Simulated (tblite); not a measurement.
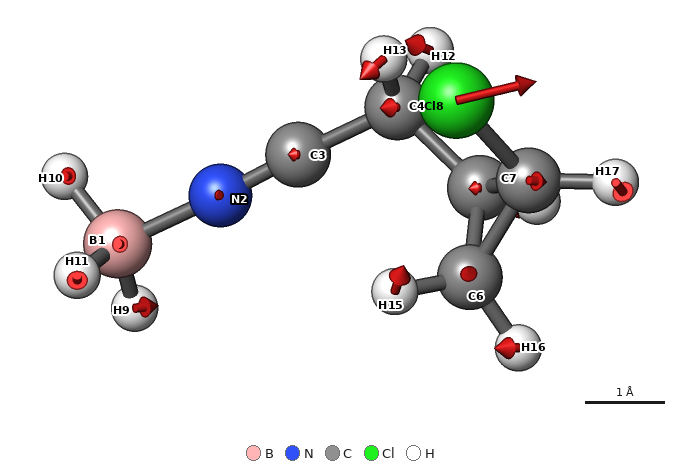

This is a relaxation of C$_{5}$H$_{9}$BClN. The starting structure is drawn; red arrows show the displacements, at their true length. The two geometries are superimposed by the best rigid fit.

A ball-and-stick model, seen at a tilt.

Level of theory: tblite 0.8.0, GFN2-xTB geometry optimisation, gas phase. 

Q: What happened in the run?

A: The Cl atom moves most after the best rigid fit: 1.07 Å. By element the largest moves are Cl 1.07 Å, H 0.55 Å, C 0.31 Å, B 0.24 Å, N 0.10 Å. Among the contacts that change: B–N 1.510 → 1.463 Å, C–Cl 1.802 → 1.759 Å, C–H 1.125 → 1.083 Å, C–C 1.478 → 1.518 Å. Bond angles that change, for instance: Cl–C–H 119.1° → 110.6°, C–C–C 112.3° → 120.0°, C–C–Cl 113.2° → 119.1°. Groups turn about C–C by about 25°. Over 118 geometry steps the energy falls by 12.4 kcal/mol. The run took 0.85 s on 1 thread of Arm Neoverse V1, on a shared host.
